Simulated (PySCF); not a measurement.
C$_{4}$H$_{9}$ClF$_{2}$Si

Input

```
{"job": {"kind": "uv", "xc": "PBE0", "basis": "def2-SVPD", "nstates": 8, "ntriplets": 3}, "charge": 0, "multiplicity": 1}
F     -3.705441    -0.464801     0.278054
C     -2.550383     0.109885     0.673929
F     -2.442168    -0.172649     1.986511
Cl    -2.744836     1.879949     0.509286
C     -1.373022    -0.422858    -0.114832
C     -0.043376     0.168139     0.356869
C      1.133952    -0.433220    -0.401253
Si     2.811720     0.269977     0.165837
H     -1.369696    -1.508720     0.015630
H     -1.544817    -0.201042    -1.169415
H      0.069817    -0.023030     1.425751
H     -0.061289     1.249207     0.211234
H      1.126066    -1.516705    -0.269867
H      0.999484    -0.252648    -1.469202
H      2.827259     1.715465    -0.063835
H      3.871072    -0.375467    -0.610015
H      2.988661    -0.009452     1.591478
```

Launched as:

```sh
OMP_NUM_THREADS=1 python probes_run.py task.json out
```

Geometry: GFN2-xTB.

Level of theory: PBE0/def2-SVPD, SCF density, gas phase in PySCF 2.14.0.

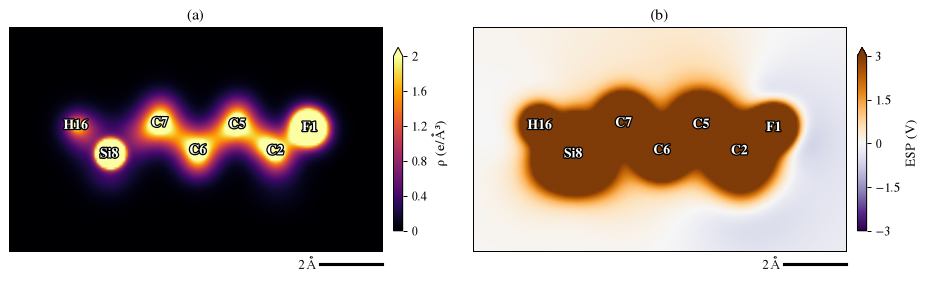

Figure 1. (a) electron density; (b) electrostatic potential on the plane of atoms C5, C6 and C7.

Interpret the plot.

Atoms in the plane: F, C, Si and H. C–F (1.35 Å): ρ at the midpoint is about 2.3 e/Å³, with its minimum of 1.8 e/Å³ about 0.5 Å from C. C–C (1.51 Å): ρ is about 1.8 e/Å³ halfway. C–Si (1.91 Å): ρ at the midpoint is about 0.92 e/Å³. Si–H (1.46 Å): ρ is about 0.79 e/Å³ halfway. In this plane, outside the dense part of the molecule, the potential is most negative (−0.7 V) near F1.

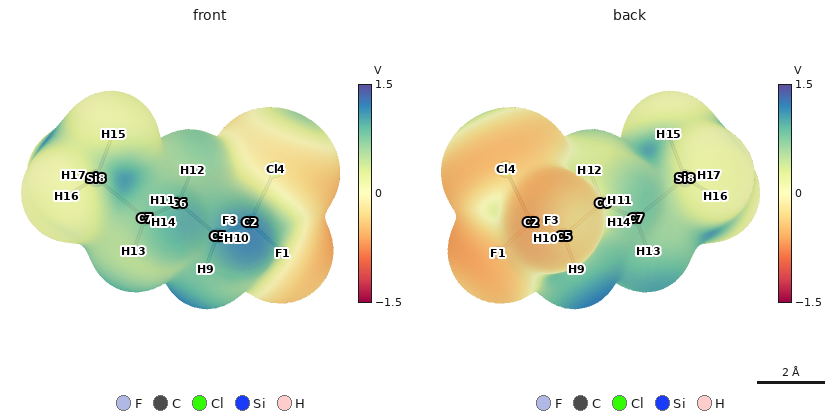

Figure 2. The electrostatic potential painted on the density surface at 0.002 e/bohr³, seen from the front and from behind; the colour scale runs from red (negative) to blue (positive).

Where is the surface potential most negative and most positive?

The most negative region (about −0.6 V, or −14 kcal/mol for a unit charge) lies over F1 and F3, the most positive (about +1.2 V, or +28 kcal/mol for a unit charge) over Si8, H9 and H10. Cl4 shows a σ-hole: about +0.6 V, or +14 kcal/mol for a unit charge at the tip opposite its bond, against about −0.2 V on its flanks.

What dipole moment does the calculation give?

Its dipole moment is 2.29 D.

Timing: the TDDFT PBE0/def2-SVPD run behind this (17 atoms in its input) took 2.1 min (wall time) on one thread of Arm Neoverse N1, with a peak memory of 1 GiB. The host was shared, so the time is rough.
